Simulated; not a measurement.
# C5H8O2 (methyl crotonate): CAM-B3LYP/6-31G(d) (spherical functions)

What is the energy change on altering one bond length of C5H8O2 (methyl crotonate) at CAM-B3LYP/6-31G* (spherical functions)? 

Program for the calculation: unnamed code.

44 further runs of the same task are left out: 44 set aside as unsound or not needed. Runs told in other sessions of the task aren't counted.

**1. The system as given**

C5H8O2: 15 atoms, total charge 0, spin state singlet. SMILES: `C/C=C/C(=O)OC`. The shape is that of a PBE0-D4/def2-TZVP optimisation. This is one conformer, not always the lowest.

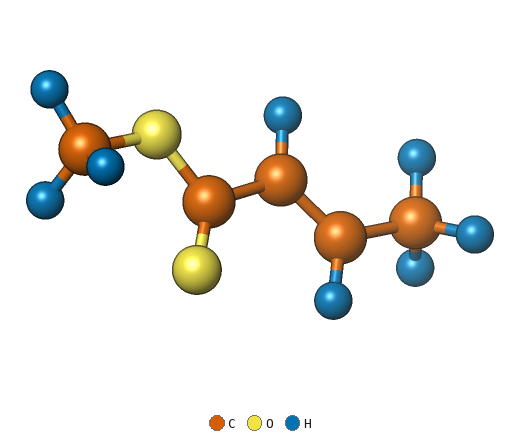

Viewed from a chosen angle; carbon orange, oxygen yellow, hydrogen blue.

**2. The energy at CAM-B3LYP/6-31G(d) (spherical functions)**

File run.yaml:

```yaml
basis:
  gaussian:
    orbitals: 6-31G_st_-spherical.json
crystal:
  periodic: [false, false, false]
  atoms:
    - {symbol: C, position_ang: [-2.707990, 0.668970, 1.083830]}
    - {symbol: C, position_ang: [-1.371070, 0.795220, 0.454750]}
    - {symbol: C, position_ang: [-0.510950, -0.202410, 0.273100]}
    - {symbol: C, position_ang: [0.793170, 0.039550, -0.365540]}
    - {symbol: O, position_ang: [1.201160, 1.099360, -0.768330]}
    - {symbol: O, position_ang: [1.499590, -1.100050, -0.449540]}
    - {symbol: C, position_ang: [2.779700, -0.972280, -1.054180]}
    - {symbol: H, position_ang: [-2.782810, 1.320650, 1.960210]}
    - {symbol: H, position_ang: [-3.490350, 0.995260, 0.391170]}
    - {symbol: H, position_ang: [-2.920720, -0.355520, 1.392210]}
    - {symbol: H, position_ang: [-1.065270, 1.781880, 0.112720]}
    - {symbol: H, position_ang: [-0.731670, -1.218110, 0.582720]}
    - {symbol: H, position_ang: [3.404900, -0.278700, -0.489660]}
    - {symbol: H, position_ang: [3.214740, -1.969360, -1.046130]}
    - {symbol: H, position_ang: [2.687560, -0.604470, -2.077320]}
output: {orbitals: {seedname: orbitals}}
accuracy: high
hamiltonian:
  xc: {name: CAM-B3LYP}
```

The basis set 6-31G* is read from a file made from the Basis Set Exchange's data (not shown).

On the command line:

```sh
$ dft run run.yaml --threads 1 --pin off --max-ram 3480MiB --events-out events.jsonl --progress --plain --runs-dir runs
```

The log of the run:

```text
Warning: RAYON_NUM_THREADS=1 ignored (pool sized by the plan → 1); use --threads N
Functional definition: CAM-B3LYP
  name "CAM-B3LYP"
  parameter alpha = 0.19
  parameter beta = 0.46
  parameter omega = 0.33/bohr
  parameter ac = 0.81
  exchange = (1 - alpha - beta)*b88_x + beta*b88_x_sr(omega) + alpha*exact_x + beta*exact_x_lr(omega)
  correlation = (1 - ac)*vwn5_c + ac*lyp_c
2827 factors; integrals over basis functions are off by at most 1.5e-8 eV
530 factors; integrals over basis functions are off by at most 2.7e-9 eV
mean field evaluation 1: about -9398.0988 eV, gradient 5.6e1 eV
mean field evaluation 2: about -9396.7681 eV, gradient 6.6e1 eV
mean field evaluation 4: about -9404.3016 eV, gradient 3.1e0 eV
mean field evaluation 8: about -9404.6627 eV, gradient 2.7e-1 eV
mean field evaluation 16: about -9404.6629 eV, gradient 2.2e-4 eV
mean field -9404.66288123 eV, -345.6149861757 hartree, gradient 9.4e-8 eV, S^2 0.000000; 0 other end points of the search recorded, 0 dependent functions left out
reference -9404.66290115 eV, -345.6149869078 hartree; 27, 27 occupied and 87, 87 virtual orbitals, 2827 factors
Total energy: -9404.66290115 eV, -345.6149869078 hartree
```

It took 17 s on 1 thread of Arm Neoverse V2, shared host; peak memory 0.55 GiB.

**3. The distorted shape at the same level**

File job.yaml:

```yaml
basis:
  gaussian:
    orbitals: 6-31G_st_-spherical.json
crystal:
  periodic: [false, false, false]
  atoms:
    - {symbol: C, position_ang: [-2.836982, 0.818584, 1.111072]}
    - {symbol: C, position_ang: [-1.500062, 0.944834, 0.481992]}
    - {symbol: C, position_ang: [-0.510950, -0.202410, 0.273100]}
    - {symbol: C, position_ang: [0.793170, 0.039550, -0.365540]}
    - {symbol: O, position_ang: [1.201160, 1.099360, -0.768330]}
    - {symbol: O, position_ang: [1.499590, -1.100050, -0.449540]}
    - {symbol: C, position_ang: [2.779700, -0.972280, -1.054180]}
    - {symbol: H, position_ang: [-2.911802, 1.470264, 1.987452]}
    - {symbol: H, position_ang: [-3.619342, 1.144874, 0.418412]}
    - {symbol: H, position_ang: [-3.049712, -0.205906, 1.419452]}
    - {symbol: H, position_ang: [-1.194262, 1.931494, 0.139962]}
    - {symbol: H, position_ang: [-0.731670, -1.218110, 0.582720]}
    - {symbol: H, position_ang: [3.404900, -0.278700, -0.489660]}
    - {symbol: H, position_ang: [3.214740, -1.969360, -1.046130]}
    - {symbol: H, position_ang: [2.687560, -0.604470, -2.077320]}
hamiltonian:
  xc: {name: CAM-B3LYP}
accuracy: high
output: {orbitals: {seedname: orbitals}}
```

The basis set 6-31G* is read from a file made from the Basis Set Exchange's data (not shown).

On the command line:

```sh
$ dft run job.yaml --threads 1 --pin off --max-ram 3480MiB --events-out events.jsonl --progress --plain --runs-dir runs
```

The log of the run:

```text
Warning: RAYON_NUM_THREADS=1 ignored (pool sized by the plan → 1); use --threads N
Functional definition: CAM-B3LYP
  name "CAM-B3LYP"
  parameter alpha = 0.19
  parameter beta = 0.46
  parameter omega = 0.33/bohr
  parameter ac = 0.81
  exchange = (1 - alpha - beta)*b88_x + beta*b88_x_sr(omega) + alpha*exact_x + beta*exact_x_lr(omega)
  correlation = (1 - ac)*vwn5_c + ac*lyp_c
2829 factors; integrals over basis functions are off by at most 2.0e-8 eV
537 factors; integrals over basis functions are off by at most 2.8e-9 eV
mean field evaluation 1: about -9397.5107 eV, gradient 5.5e1 eV
mean field evaluation 2: about -9395.8712 eV, gradient 6.7e1 eV
mean field evaluation 4: about -9403.4443 eV, gradient 3.4e0 eV
mean field evaluation 8: about -9403.7993 eV, gradient 3.5e-1 eV
mean field evaluation 16: about -9403.7995 eV, gradient 3.7e-4 eV
mean field -9403.79950600 eV, -345.5832577213 hartree, gradient 5.5e-8 eV, S^2 0.000000; 0 other end points of the search recorded, 0 dependent functions left out
reference -9403.79952612 eV, -345.5832584608 hartree; 27, 27 occupied and 87, 87 virtual orbitals, 2829 factors
Total energy: -9403.79952612 eV, -345.5832584608 hartree
```

Run time: 17 s. Hardware: 1 thread of Arm Neoverse V2, shared host; peak memory 0.55 GiB.

**4. Summary of results**

Level: CAM-B3LYP/6-31G* (spherical functions).

```
                                                         quantity          value
                                        first shape: total energy  -345.61499 Eh
                                         first shape: HOMO energy       -8.79 eV
                                         first shape: LUMO energy        0.54 eV
                                       first shape: HOMO–LUMO gap        9.32 eV
                                    distorted shape: total energy  -345.58326 Eh
                                     distorted shape: HOMO energy       -8.06 eV
                                     distorted shape: LUMO energy       -0.17 eV
                                   distorted shape: HOMO–LUMO gap        7.88 eV
energy change with the C2–C3 bond stretched from 1.330 to 1.529 Å       0.863 eV
```

What this shows: With the C2–C3 bond stretched from 1.330 to 1.529 Å the energy rises by 0.86 eV (83.3 kJ/mol). The first shape isn't relaxed at this level, so the change isn't measured from a minimum.
